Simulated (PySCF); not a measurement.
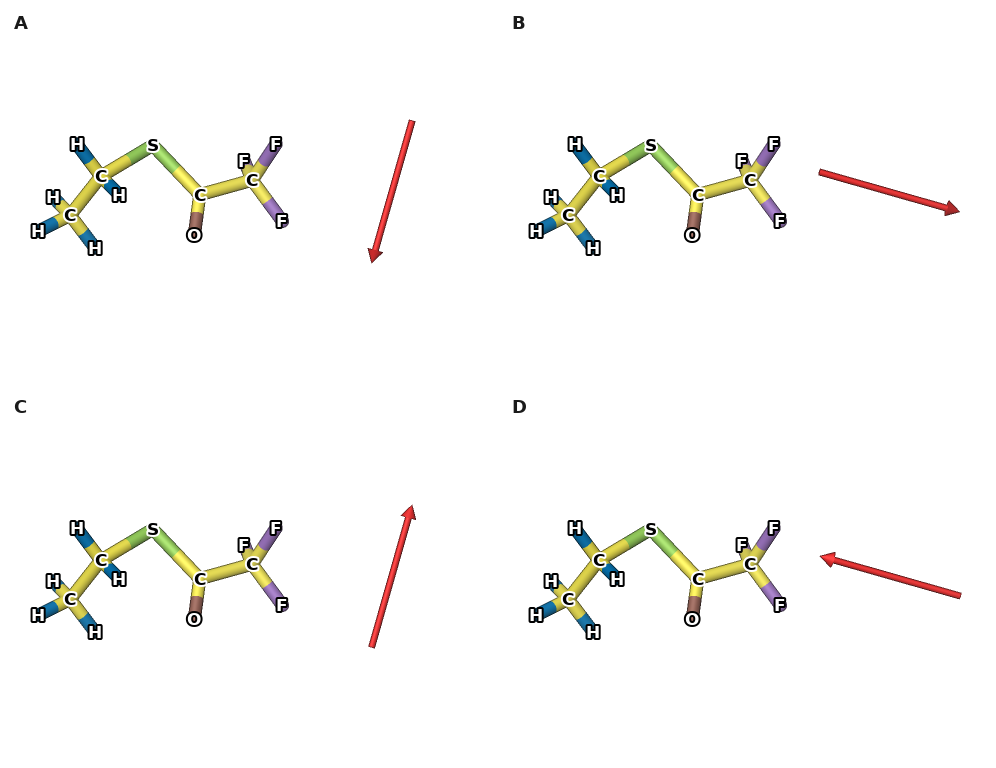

The same molecule four times, each with an arrow. The computed structure is the end point of a PBE0-D3(BJ)/def2-SVP optimisation. No frequency run is at hand to confirm it as a minimum. Level of theory: PBE0/pcSseg-1 in dichloromethane (IEF-PCM) (PySCF 2.14.0).

Question: Which arrow points along the dipole moment, from the negative to the positive end?

Answer: D. The dipole moment is 3.45 D.

Time and hardware: the PBE0/pcSseg-1 NMR shielding run behind this (14 atoms in its input) took 24 s (wall time) on one thread (processor not recorded).
